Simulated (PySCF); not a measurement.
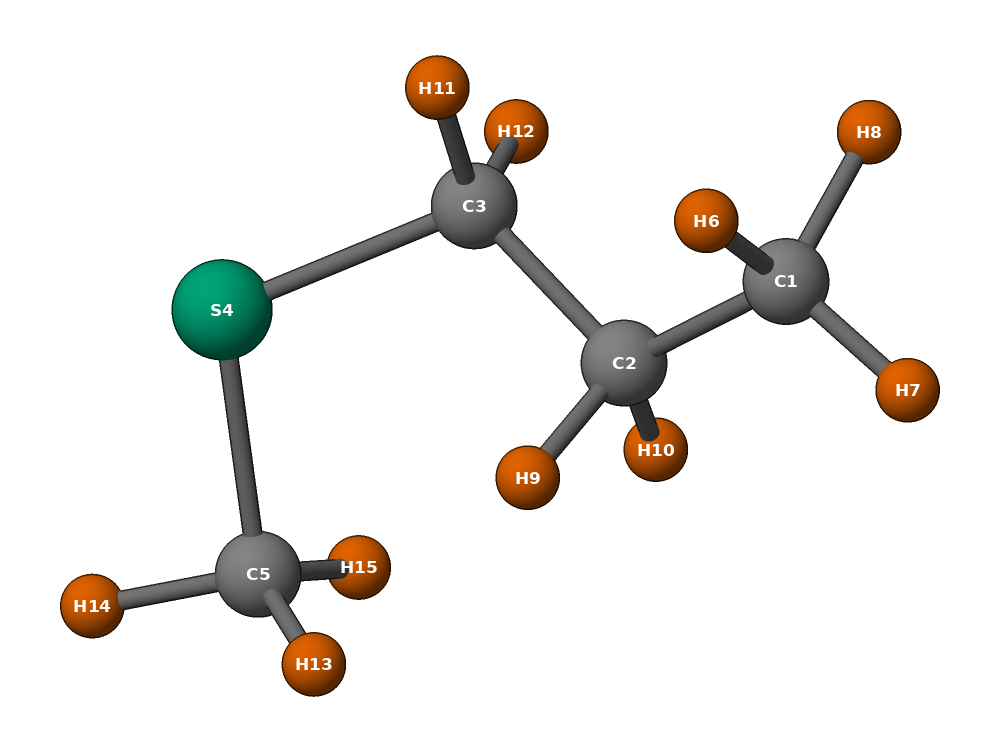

The questions are on isotropic NMR shieldings of the C atoms. Geometry: a frame of a GFN2-xTB molecular-dynamics simulation, not a minimum. Level of theory: GIAO PBE0/pcSseg-1 NMR shielding, non-relativistic, gas phase (PySCF 2.14.0).

List the isotropic NMR shieldings of the C atoms.

| atom | σ (ppm) |
| --- | --- |
| C1 | 169.1 |
| C2 | 166.9 |
| C3 | 148.1 |
| C5 | 168.3 |

The PBE0/pcSseg-1 NMR shielding run behind this (15 atoms in its input) needed 33 s of wall time on one thread (processor not recorded).
